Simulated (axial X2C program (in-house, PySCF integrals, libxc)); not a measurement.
**BaAs: relativistic diatomic calculation**

BaAs, single determinant with Ω = 3/2. Computed at this level: TPSS, two-component X2C with atomic mean-field Coulomb and Gaunt terms, Ba dyall-cv3z, As dyall-cv3z (cores contracted) (axial X2C program (in-house, PySCF integrals, libxc)).

### Input file
```
{"zs": [56, 33], "q": 0, "bas": ["dyall-cv3z", "dyall-cv3z"], "levels": ["PBE0", "HF", "TPSS"], "cc": true, "r0": 3.17, "thr": -2.0, "nmax": 90, "npts": 10, "nst": 2, "ntry": 6}
```

The line is the task of a batch: nuclear charges, charge, bases, the levels to run, a first guess of the distance and further settings. This report covers TPSS with spin-orbit coupling. The log is that of the reference distance 2.811 Å.

Hardware: 1 thread of Arm Neoverse V2, 24 GiB of memory available, shared host.

Launched within a batch (the task file carries these settings):
```bash
python <driver script> task.json out
```

### Output
```
two-component X2C + atomic mean field  TPSS
basis functions 248  fitting functions 1310  grid points 5804
iter        total energy     max residual
   1     -10391.192497416     2.13e-01
   2     -10391.194092793     1.28e-02
   3     -10391.195085820     3.34e-02
   4     -10391.195187028     8.32e-03
   5     -10391.195479503     9.98e-03
   6     -10391.195499098     3.83e-03
   7     -10391.195507723     2.51e-03
   8     -10391.195513696     1.67e-03
   9     -10391.195517196     1.62e-03
  10     -10391.195517725     3.80e-04
  11     -10391.195517825     9.76e-05
  12     -10391.195517834     4.47e-05
  13     -10391.195517838     2.44e-05
  14     -10391.195517839     2.64e-06
converged
one-electron -14936.71846539  Coulomb 4487.70563924  exact exchange 0.00000000  xc functional -284.00653199  nuclear repulsion 347.89024752  atomic mean-field constant -6.06640722
```

### The points of the curve

| R (Å) | E (hartree) | dipole (D; origin at the first atom, positive when the second is positive) | highest filled (eV) | lowest empty (eV) |
| --- | --- | --- | --- | --- |
| 2.642 | −10391.190155 | −7.92 | −3.19 | −3.11 |
| 2.727 | −10391.194197 | −8.27 | −3.12 | −3.01 |
| 2.811 | −10391.195518 | −8.57 | −3.03 | −2.92 |
| 2.909 | −10391.194468 | −8.87 | −2.95 | −2.83 |
| 3.008 | −10391.191365 | −9.10 | −2.87 | −2.76 |

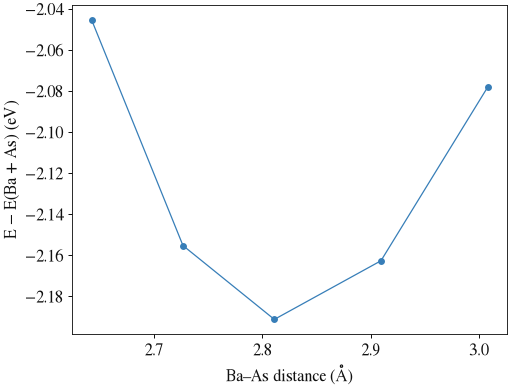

**Figure 1.** Energy at 5 bond lengths, for one set of occupations held fixed; the line joins the points. A polynomial of degree 3 through 5 points gives rₑ = 2.819 Å, ωₑ = 207.9 cm⁻¹ and Bₑ = 0.04370 cm⁻¹. The minimum lies 2.19 eV below Ba + As, each computed as one determinant at the same level.

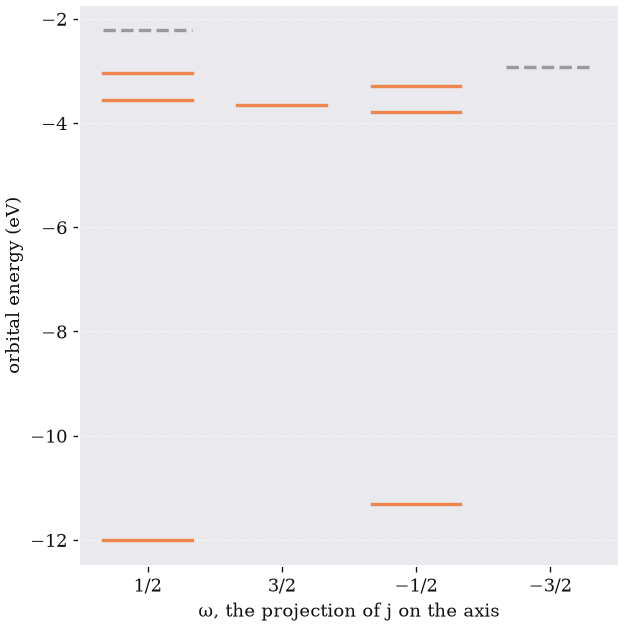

**Figure 2.** Orbital energies near the frontier at 2.81 Å, filled (solid) and empty (dashed). The highest filled spinor (1/2; 67 % As p, 26 % Ba d) lies at −3.03 eV, the lowest empty one (−3/2; 66 % As p, 28 % Ba d) at −2.92 eV.

### Results in brief

| quantity | value |
| --- | --- |
| outcome | converged |
| bond length rₑ | 2.819 Å |
| ωₑ | 207.9 cm⁻¹ |
| energy at the minimum | −10391.19553 hartree |
| depth below the fragments | 2.19 eV |
| wall time | 12 s |
| peak memory | 1 GiB |

### Remarks

To bear in mind: 5 of the 10 points asked for were kept.
